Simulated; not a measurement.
**C10H12HfO2 (HfCp2(OH)2): density, localisation and related maps**

The calculation's input:

```
crystal:
  periodic: [false, false, false]
  atoms:
    - {symbol: Hf, position_ang: [0.525455, 0.001063, -0.001771]}
    - {symbol: C, position_ang: [-1.447520, 0.479215, 1.558115]}
    - {symbol: C, position_ang: [-0.346111, 1.211773, 2.079646]}
    - {symbol: C, position_ang: [0.626682, 0.275630, 2.545412]}
    - {symbol: C, position_ang: [0.119860, -1.034873, 2.317026]}
    - {symbol: C, position_ang: [-1.155706, -0.914951, 1.692638]}
    - {symbol: H, position_ang: [-2.364125, 0.906698, 1.133717]}
    - {symbol: H, position_ang: [-0.240246, 2.303024, 2.093070]}
    - {symbol: H, position_ang: [1.601696, 0.530868, 2.977656]}
    - {symbol: H, position_ang: [0.623216, -1.978456, 2.561038]}
    - {symbol: H, position_ang: [-1.804009, -1.746878, 1.389979]}
    - {symbol: C, position_ang: [0.606762, -0.287692, -2.548522]}
    - {symbol: C, position_ang: [0.111013, 1.027443, -2.323599]}
    - {symbol: C, position_ang: [-1.161023, 0.920090, -1.689435]}
    - {symbol: C, position_ang: [-1.461832, -0.471027, -1.545518]}
    - {symbol: C, position_ang: [-0.369051, -1.214393, -2.070206]}
    - {symbol: H, position_ang: [1.577077, -0.552171, -2.985688]}
    - {symbol: H, position_ang: [0.619224, 1.966005, -2.576759]}
    - {symbol: H, position_ang: [-1.801121, 1.758234, -1.386384]}
    - {symbol: H, position_ang: [-2.378621, -0.889515, -1.112711]}
    - {symbol: H, position_ang: [-0.271284, -2.306479, -2.078842]}
    - {symbol: O, position_ang: [1.803229, 1.538786, 0.114225]}
    - {symbol: H, position_ang: [2.383637, 1.770786, -0.630210]}
    - {symbol: O, position_ang: [1.807997, -1.531990, -0.126592]}
    - {symbol: H, position_ang: [2.394801, -1.761190, 0.613714]}
basis:
  gaussian: {orbitals: def2-TZVP, initial_orbitals: start.molden}
hamiltonian: {xc: pbe0, dispersion: d4}
scf: {omitted_lower_state_checks: [starts]}
output: {orbitals: {seedname: orbitals}}
```

Command:

```sh
dft run in.yaml --threads 4 --pin off --events-out ev --progress --plain --max-ram 6963MiB
```

Geometry: PBE-D4/def2-SVP; core potentials replace the inner electrons of Hf.

Level of theory: RKS PBE0-D4/def2-TZVP.

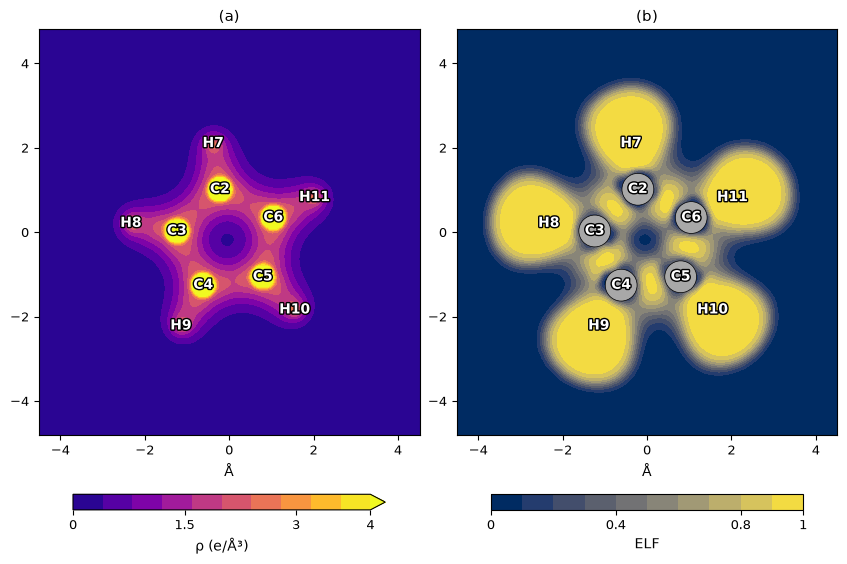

Figure 1. (a) electron density; (b) ELF on the plane of atoms C4, C5 and H10. Grey discs cover the atomic cores in the ELF map.

Q: What do the fields say about this system?

A: The plane passes through C and H nuclei.
C–C (1.42 Å): ρ at the midpoint is about 2 e/Å³; the ELF peaks at about 0.95 between the atoms, as expected for localised, covalent bonding.
C–H (1.10 Å): ρ at the midpoint is about 2 e/Å³; the ELF climbs to about 1 towards the hydrogen, as it does in any bond to H: a covalent bond by its length.

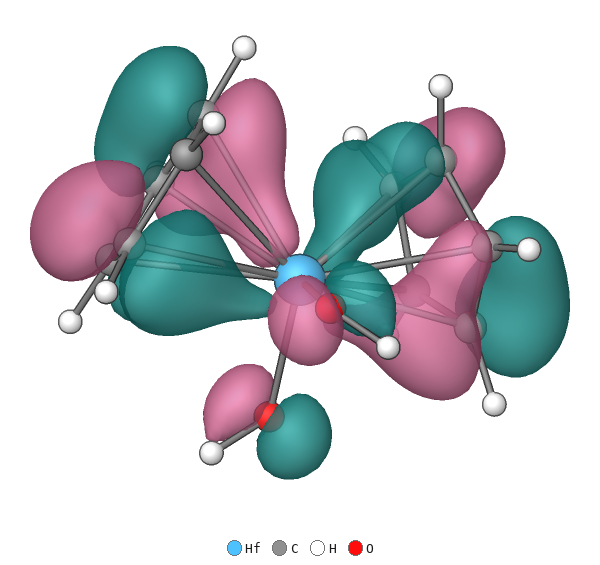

Figure 2. The HOMO at ±0.1 Å⁻³ᐟ² (teal and pink are the two phases), seen at a tilt.

Q: What is the character of this orbital?

A: By Hirshfeld shares it lies mainly on C4 (about 15 %), C12 (about 15 %), C2 (about 10 %), C15 (about 10 %), Hf1 (about 10 %), C14 (about 5 %) and C6 (about 5 %). Its energy is −6.54 eV.

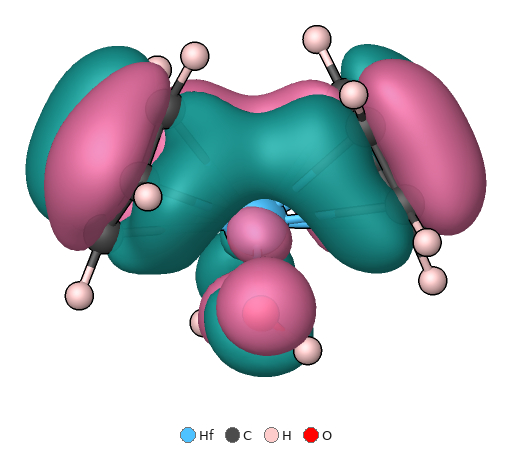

Figure 3. The HOMO−1 at ±0.06 Å⁻³ᐟ² (teal and pink are the two phases), seen at a tilt.

Q: Describe this orbital and give its energy.

A: It lies mainly on C3 (about 10 %), C16 (about 10 %), C14 (about 10 %), C6 (about 10 %), O22 (about 10 %) and O24 (about 10 %). Its energy is −6.88 eV.

Time and hardware: the PBE0-D4/def2-TZVP single point behind this (25 atoms in its input) took 8.5 s of wall time on 4 threads of AMD EPYC 9R45. The host was shared with other jobs. The program was a development build.
